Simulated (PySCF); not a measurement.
# C5H8O2Si: excited-state calculation

The run: excited-state calculation of C5H8O2Si, SMILES Cc1ccc(O[SiH3])o1. Method and program: TDDFT PBE0/pcSseg-0, vertical, gas phase, core orbitals frozen in the response (PySCF 2.14.0).

The geometry comes from this level: GFN2-xTB. It belongs to a series of runs on one base structure; here: PBE0/pcSseg-0; 12 states.

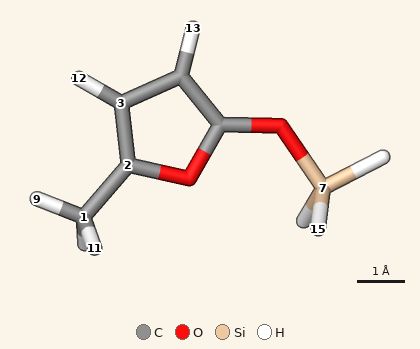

Figure 1. The structure (stick view, seen on its broad side; atoms are numbered from 1 in the order of the input).

### Results in brief

```csv
quantity,value
outcome,converged
total energy,−633.615201 hartree
HOMO,−5.90 eV
LUMO,0.50 eV
dipole moment,1.30 D
mean polarisability,73.18 a.u.
lowest excitation,5.33 eV
hardware,"1 CPU thread, shared host"
wall time,11 s
peak memory,0.57 GiB
```

### Notes

Settings noted for this run: PBE0/pcSseg-0; 12 states.

### Input file
```
{"job": {"kind": "uv", "xc": "PBE0", "basis": "pcSseg-0", "nstates": 12, "ntriplets": 0, "tda": false}, "charge": 0, "multiplicity": 1}
C     -2.445390    -0.812107    -0.240729
C     -1.311307     0.138900    -0.105636
C     -1.258286     1.494806    -0.047419
C      0.112046     1.852498     0.083950
C      0.793637     0.676370     0.096960
O      2.091821     0.431868     0.199033
Si     2.800873    -1.048968     0.193384
O     -0.048642    -0.371491    -0.016672
H     -3.375429    -0.257368    -0.316468
H     -2.323451    -1.428788    -1.130447
H     -2.493708    -1.475065     0.622450
H     -2.088891     2.169012    -0.091841
H      0.528221     2.834787     0.157149
H      4.177696    -0.604944     0.336267
H      2.311969    -1.851543     1.314157
H      2.521243    -1.739021    -1.065549
```

The first line tells a small driver script what to run in PySCF; the rest is the geometry in Å.

Launched with:
```bash
OMP_NUM_THREADS=1 python <driver script> task.json out
```

### Log
```
coarse grid: 14192 points
cycle   1  E = -633.5489841937  dE =  1.495e+00  |g| = 6.720e-01  |ddm| = 4.308e+00
cycle   2  E = -633.4849228639  dE =  6.406e-02  |g| = 9.074e-01  |ddm| = 1.728e+00
cycle   3  E = -633.6408413774  dE = -1.559e-01  |g| = 8.221e-02  |ddm| = 9.669e-01
cycle   4  E = -633.6418815288  dE = -1.040e-03  |g| = 4.717e-02  |ddm| = 1.479e-01
cycle   5  E = -633.6423009339  dE = -4.194e-04  |g| = 1.207e-02  |ddm| = 5.405e-02
cycle   6  E = -633.6423327650  dE = -3.183e-05  |g| = 2.373e-03  |ddm| = 1.389e-02
cycle   7  E = -633.6423338417  dE = -1.077e-06  |g| = 1.145e-03  |ddm| = 4.001e-03
final grid: 133360 points
cycle   8  E = -633.6151893490  dE = -2.160e-05  |g| = 7.200e-03  |ddm| = 2.610e-02
cycle   9  E = -633.6151715990  dE =  1.775e-05  |g| = 1.163e-02  |ddm| = 1.854e-02
cycle  10  E = -633.6152001928  dE = -2.859e-05  |g| = 1.117e-03  |ddm| = 1.267e-02
cycle  11  E = -633.6152005034  dE = -3.106e-07  |g| = 2.133e-04  |ddm| = 1.607e-03
cycle  12  E = -633.6152005109  dE = -7.476e-09  |g| = 1.026e-04  |ddm| = 3.327e-04
cycle  13  E = -633.6152005130  dE = -2.141e-09  |g| = 2.895e-05  |ddm| = 1.336e-04
cycle  14  E = -633.6152005132  dE = -1.849e-10  |g| = 5.819e-06  |ddm| = 3.442e-05
```

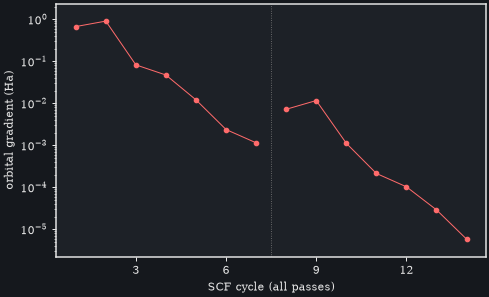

Figure 2. Convergence of the self-consistent field: orbital gradient against the SCF cycle. The dotted line marks the change from a coarse to the final integration grid. The first 7 cycles use a coarse grid, the final grid takes over at cycle 8, and the field converges after 14 cycles in all.

```
converged SCF energy = -633.6152005132

Static polarisability (au): isotropic 73.181, principal 49.865 76.616 93.061

Singlet excitations
state   eV       nm        f      main configurations
  1   5.3298    232.6   0.00036   H->L 0.99
  2   6.0054    206.5   0.30053   H->L+1 0.98
  3   7.0255    176.5   0.05851   H->L+2 0.72, H-1->L+1 0.26
  4   7.3010    169.8   0.00629   H->L+3 0.94
  5   7.4611    166.2   0.00531   H->L+4 0.89
  6   7.7494    160.0   0.00048   H-1->L 0.97
  7   7.8971    157.0   0.07776   H->L+5 0.67, H-1->L+1 0.19, H->L+2 0.11
  8   7.9365    156.2   0.00033   H->L+6 0.85, H->L+7 0.10
  9   8.0217    154.6   0.00563   H->L+7 0.83, H->L+6 0.11
 10   8.6047    144.1   0.12489   H-2->L 0.93
 11   8.7430    141.8   0.00765   H-3->L 0.88
 12   8.8371    140.3   0.47127   H-1->L+1 0.46, H->L+5 0.28, H->L+2 0.12
```

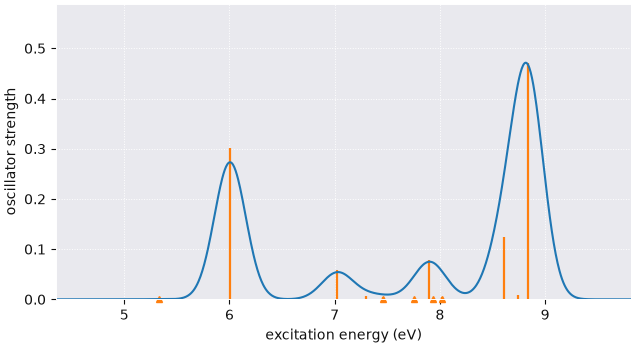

Figure 3. Computed excitations as sticks (degenerate states added up, dark ones marked on the axis), with a Gaussian envelope of 0.35 eV full width at half maximum, scaled to the tallest. Of the 12 states the lowest lies at 5.33 eV (f = 0.000); the strongest line is at 8.84 eV, or 140 nm (f = 0.471).

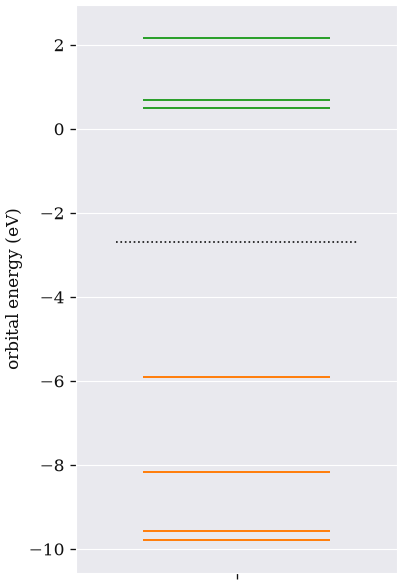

Figure 4. Orbital energies near the frontier; the dotted line parts filled from empty levels, and levels within 0.02 eV of each other stand side by side. Highest filled −5.90 eV, lowest empty 0.50 eV, 6.40 eV apart.

Hardware used: one thread of Arm Neoverse V1. The machine was shared with other jobs.
